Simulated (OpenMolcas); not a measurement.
# Single-point calculation of C2H2Cl4 (part 2 of 3)

The same run, continued: C2H2Cl4 (1,1,1,2-tetrachloroethane); CASSCF/ANO-XS-VDZP, DKH2 (OpenMolcas 26.06). The geometry comes from this level: GFN2-xTB.

Geometry of the input (Å):
```
Cl -0.9272  -1.4800  1.2370
C  0.3552  -0.6694  0.3129
C  -0.1801  0.5984  -0.3235
Cl -1.5054  0.2351  -1.4444
Cl 1.1451  1.3686  -1.2344
Cl -0.7569  1.7334  0.9115
H  1.1671  -0.4284  1.0004
H  0.7022  -1.3577  -0.4594
```

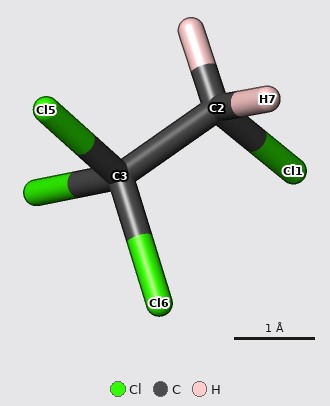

Figure 1. The structure as given in the input (stick view, seen at a tilt; atoms are numbered from 1 in the order of the input).

Output, continued:
```
          iter iter root      energy       change     param      element    value   shift minimum  type update hh:mm:ss
 Nr of preliminary CI iterations:   1
      Total energies have been shifted. Add                -1000.00 au
        1   1   10    1  -920.03138086    0.00E+00   3.95E-01*  35  43 1 -7.75E-04*  0.00   0.00    SX    NO    0:00:00
        2   1   35    1  -920.04537397   -1.40E-02* -4.50E-01*  32  39 1  5.71E-03*  0.00   0.00    SX    NO    0:00:00
        3   1   20    1  -920.06419340   -1.88E-02*  1.95E-01*  25  44 1  9.12E-03*  0.00   0.00    SX    NO    0:00:00
        4   1   20    1  -920.06928528   -5.09E-03*  8.71E-02   23  43 1 -4.28E-03*  0.00   0.00    SX    NO    0:00:00
        5   1   20    1  -920.07063918   -1.35E-03*  6.37E-02   23  43 1 -2.38E-03*  0.00   2.00    LS   YES    0:00:00
        6   1   21    1  -920.07108607   -4.47E-04*  4.57E-02   31  43 1 -1.84E-03*  0.00   1.45    QN   YES    0:00:00
        7   1   20    1  -920.07134862   -2.63E-04* -1.62E-01*  34  44 1  1.05E-03*  0.00   2.50    QN   YES    0:00:00
        8   1   23    1  -920.07181944   -4.71E-04*  1.75E-01*  23  43 1  6.95E-03*  0.00   0.89    QN   YES    0:00:00
        9   1   20    1  -920.07125237    5.67E-04*  9.92E-02   23  43 1  7.34E-04*  0.00  -0.50    LS   YES    0:00:00
       10   1   23    1  -920.07148391   -2.32E-04* -1.62E-01*  23  43 1  3.99E-03*  0.00   2.50    SX   YES    0:00:00
       11   1   48    1  -920.07469216   -3.21E-03* -1.30E-01*  23  43 1  3.69E-03*  0.00   2.50    LS   YES    0:00:00
       12   1   29    1  -920.07878789   -4.10E-03* -2.28E-01*  30  41 1 -5.00E-03*  0.00   2.50    QN   YES    0:00:00
       13   1   41    1  -920.07873263    5.53E-05*  8.02E-02   23  42 1  7.50E-03*  0.00   0.49    QN   YES    0:00:00
       14   1   11    1  -920.08317256   -4.44E-03*  7.29E-02   23  42 1  8.15E-03*  0.00   2.50    LS   YES    0:00:00
       15   1   16    1  -920.08587821   -2.71E-03* -8.11E-02   23  42 1  8.18E-03*  0.00   1.98    SX   YES    0:00:00
       16   1   12    1  -920.09062879   -4.75E-03* -7.33E-02   26  42 1  6.25E-03*  0.00   2.47    LS   YES    0:00:00
       17   1   11    1  -920.09351797   -2.89E-03* -4.32E-02   26  42 1  5.35E-03*  0.00   1.76    LS   YES    0:00:00
       18   1    9    1  -920.09425085   -7.33E-04* -2.26E-02   37  42 1  5.50E-03*  0.00   1.38    QN   YES    0:00:00
       19   1    8    1  -920.09465630   -4.05E-04* -8.88E-03   37  42 1  2.49E-03*  0.00   1.41    LS   YES    0:00:00
       20   1    8    1  -920.09469607   -3.98E-05* -1.04E-02   37  42 1  1.27E-03*  0.00   1.07    QN   YES    0:00:00
       21   1    8    1  -920.09474049   -4.44E-05*  1.04E-02   26  42 1 -4.73E-04*  0.00   1.45    QN   YES    0:00:00
       22   1    8    1  -920.09475716   -1.67E-05* -4.60E-03   28  43 1 -3.98E-04*  0.00   1.26    QN   YES    0:00:00
       23   1    7    1  -920.09476074   -3.58E-06* -1.16E-03   28  42 1 -1.91E-04*  0.00   1.25    QN   YES    0:00:00
       24   1    6    1  -920.09476125   -5.14E-07* -2.90E-04   32  42 1  4.14E-05   0.00   1.12    QN   YES    0:00:00
       25   1    5    1  -920.09476130   -4.73E-08*  1.76E-04   32  42 1  2.35E-05   0.00   1.41    QN   YES    0:00:00
       26   1    5    1  -920.09476131   -1.29E-08* -6.25E-05   32  43 1  7.73E-06   0.00   1.29    QN   YES    0:00:00
       27   1    4    1  -920.09476131   -2.00E-09  -1.52E-05   26  42 1 -3.33E-06   0.00   1.23    QN   YES    0:00:00
      Convergence after 27 iterations
       28   1    4    1  -920.09476131   -2.07E-10  -1.52E-05   34  44 1  9.02E-07   0.00   1.23    QN   YES    0:00:00

      ************************************************************************************************************************
                                                      Wave function printout:
                       occupation of active orbitals, and spin coupling of open shells (u,d: Spin up or down)
      ************************************************************************************************************************

      Note: transformation to natural orbitals
      has been made, which may change the order of the CSFs.

      printout of CI-coefficients larger than  0.05 for root  1
      energy=   -1920.094761
      conf/sym  111111     Coeff  Weight
             1  222000  -0.97333 0.94738
            13  220020   0.08410 0.00707
            18  2udud0  -0.08547 0.00731
            27  u2d0ud  -0.07168 0.00514
            29  202200   0.06961 0.00485
            38  ud2u0d   0.08793 0.00773
            46  022002   0.08625 0.00744

      Natural orbitals and occupation numbers for root  1
      sym 1:   1.961867   1.969234   1.961354   0.038894   0.034692   0.033959

      ************************************************************************************************************************
      *                                                    Final results                                                     *
      ************************************************************************************************************************

++    Final optimization conditions:
      ------------------------------

      Average CI energy                           -1920.09476131
      RASSCF energy for state  1                  -1920.09476131
      Super-CI energy                                -0.00000000
      RASSCF energy change                           -0.00000000
      Max change in MO coefficients              -1.759E-05
      Max non-diagonal density matrix element    -1.524E-05
      Maximum BLB matrix element                  9.018E-07
      (orbital pair  34,  44 in symmetry   1)
      Norm of electronic gradient            2.868E-06
--

      Final state energy(ies):
      ------------------------

::    RASSCF root number  1 Total energy:  -1920.09476131
      Von Neumann Entropy (Root   1) =  0.38871

      Mulliken population analysis for root number:  1
      -----------------------------------------------

++    Molecular charges:
      ------------------

      Mulliken charges per centre
      ---------------------------

                CL1     C2      C3      CL4     CL5     CL6     H7      H8
      Total   17.0360  6.5070  6.1195 16.9782 16.9882 16.9784  0.6963  0.6964

      N-E     -0.0360 -0.5070 -0.1195  0.0218  0.0118  0.0216  0.3037  0.3036

      Total electronic charge=   82.000000

      Total            charge=   -0.000000
--

      Expectation values of various properties for root number:  1
      -----------------------------------------------------------

++    Molecular properties:
      ---------------------

      Charge (e):
                      =   -0.0000
      Dipole Moment (debye):
      Origin of the operator (angstrom)=   -0.4069    0.3755   -0.1093
                   X=  1.5504E+00               Y= -5.0643E-01               Z= -1.7294E-01           Total=  1.6402E+00
      Quadrupole Moment (debye*angstrom):
      Origin of the operator (angstrom)=   -0.4069    0.3755   -0.1093
                  XX= -6.7155E+01              XY= -2.0018E+00              XZ=  1.1035E+00              YY= -6.9746E+01
                  YZ=  1.9503E+00              ZZ= -6.9278E+01
      In traceless form (debye*angstrom)
                  XX=  2.3572E+00              XY= -3.0027E+00              XZ=  1.6553E+00              YY= -1.5302E+00
                  YZ=  2.9254E+00              ZZ= -8.2700E-01
--

      LoProp population analysis for root number:  1
      -----------------------------------------------

++    LoProp analysis:
      ----------------

++    Static properties:
      ------------------

      LoProp Charges per center

                   CL1      C2       C3       CL4      CL5      CL6      H7       H8
      Nuclear     17.0000   6.0000   6.0000  17.0000  17.0000  17.0000   1.0000   1.0000
      Electronic -17.0161  -6.3299  -6.0925 -16.9772 -16.9850 -16.9773  -0.8110  -0.8109

      Total       -0.0161  -0.3299  -0.0925   0.0228   0.0150   0.0227   0.1890   0.1891
--

      Natural Bond Order analysis for root number:  1

++    Natural Bond Order analysis
      ---------------------------
      Based on LoProp computed density
      -------------------------------------------------------------------------------------
      Atom A       Atom B       Bond Order
      -------------------------------------------------------------------------------------
      NBO located      0.996 non-bonded electrons on atom CL1
      NBO located      0.998 non-bonded electrons on atom CL1
      NBO located      1.000 non-bonded electrons on atom CL1
      NBO located      1.000 non-bonded electrons on atom CL1
      NBO located      1.000 non-bonded electrons on atom CL1
      NBO located      1.000 non-bonded electrons on atom CL1
      NBO located      0.999 non-bonded electrons on atom C2
      NBO located      0.998 non-bonded electrons on atom C3
      NBO located      0.966 non-bonded electrons on atom CL4
      NBO located      1.007 non-bonded electrons on atom CL4
      NBO located      0.997 non-bonded electrons on atom CL4
      NBO located      1.000 non-bonded electrons on atom CL4
      NBO located      1.000 non-bonded electrons on atom CL4
      NBO located      1.000 non-bonded electrons on atom CL4
      NBO located      1.000 non-bonded electrons on atom CL4
      NBO located      0.968 non-bonded electrons on atom CL5
      NBO located      0.997 non-bonded electrons on atom CL5
      NBO located      1.000 non-bonded electrons on atom CL5
      NBO located      1.000 non-bonded electrons on atom CL5
      NBO located      1.000 non-bonded electrons on atom CL5
      NBO located      1.000 non-bonded electrons on atom CL5
      NBO located      0.967 non-bonded electrons on atom CL6
      NBO located      0.997 non-bonded electrons on atom CL6
      NBO located      1.000 non-bonded electrons on atom CL6
      NBO located      1.000 non-bonded electrons on atom CL6
      NBO located      1.000 non-bonded electrons on atom CL6
      NBO located      1.000 non-bonded electrons on atom CL6
      The remaining   15.229 electrons are to be considered as diffuse
--

--

      Average orbitals are written to the RASORB file
      Natural orbitals for root   1 are written to the RASORB.1 file
      Spin density orbitals for root   1 are written to the SPDORB.1 file

--- Stop Module: rasscf /rc=_RC_ALL_IS_WELL_ ---
--- Module rasscf spent 2 seconds ---

>>> COPY step2.RunFile RUNFIL1

>>> COPY step2.RasOrb INPORB

--- Start Module: gateway ---

                                              &GATEWAY

                       available to each process: 1.9 GB of memory, 1 thread

++    Symmetry information:
      ---------------------

                    Character Table for C1

                             E
                    a        1  x, y, xy, Rz, z, xz, Ry, yz, Rx, I
--

++    Basis set information:
      ----------------------

      Basis set label: CL.ANO-XS...4S3P1D.

      Electronic valence basis set:
      ------------------
      Associated Effective Charge  17.000000 au
      Associated Actual Charge     17.000000 au
      Nuclear Model: Finite nucleus - Gaussian distribution
        Gaussian exponent, Xi/bohr**(-2):  3.84638E+08

      Shell  nPrim  nBasis  Cartesian Spherical Contaminant
         s      11       4        X
         p       7       3        X
         d       1       1                 X

      Basis set label: C.ANO-XS...3S2P1D.

      Electronic valence basis set:
      ------------------
      Associated Effective Charge   6.000000 au
      Associated Actual Charge      6.000000 au
      Nuclear Model: Finite nucleus - Gaussian distribution
        Gaussian exponent, Xi/bohr**(-2):  6.80775E+08

      Shell  nPrim  nBasis  Cartesian Spherical Contaminant
         s       8       3        X
         p       4       2        X
         d       1       1                 X

      Basis set label: CL.ANO-XS...4S3P1D.

      Electronic valence basis set:
      ------------------
      Associated Effective Charge  17.000000 au
      Associated Actual Charge     17.000000 au
      Nuclear Model: Finite nucleus - Gaussian distribution
        Gaussian exponent, Xi/bohr**(-2):  3.84638E+08

      Shell  nPrim  nBasis  Cartesian Spherical Contaminant
         s      11       4        X
         p       7       3        X
         d       1       1                 X

      Basis set label: H.ANO-XS...2S1P.

      Electronic valence basis set:
      ------------------
      Associated Effective Charge   1.000000 au
      Associated Actual Charge      1.000000 au
      Nuclear Model: Finite nucleus - Gaussian distribution
        Gaussian exponent, Xi/bohr**(-2):  2.12482E+09

      Shell  nPrim  nBasis  Cartesian Spherical Contaminant
         s       4       2        X
         p       1       1        X
--

++    Molecular structure info:
      -------------------------

                    ************************************************
                    **** Cartesian Coordinates / bohr, angstrom ****
                    ************************************************

     Center  Label                x              y              z                     x              y              z
        1      CL1             -1.752135      -2.796776       2.337516             -0.927190      -1.479990       1.236960
        2      C2               0.671212      -1.264926       0.591371              0.355190      -0.669370       0.312940
        3      C3              -0.340302       1.130793      -0.611402             -0.180080       0.598390      -0.323540
        4      CL4             -2.844737       0.444237      -2.729558             -1.505370       0.235080      -1.444420
        5      CL5              2.163850       2.586374      -2.332678              1.145060       1.368650      -1.234400
        6      CL6             -1.430315       3.275651       1.722523             -0.756890       1.733400       0.911520
        7      H7               2.205443      -0.809596       1.890388              1.167070      -0.428420       1.000350
        8      H8               1.326985      -2.565738      -0.868159              0.702210      -1.357730      -0.459410

                    ***************************************
                    *    InterNuclear Distances / bohr    *
                    ***************************************
```

Run time: the OpenMolcas run behind this (8 atoms in its input) took 12 s of wall time on one thread of Intel Xeon Platinum 8488C (Sapphire Rapids). Launch command: `pymolcas step2.input > step2.log`. The host was shared with other jobs.
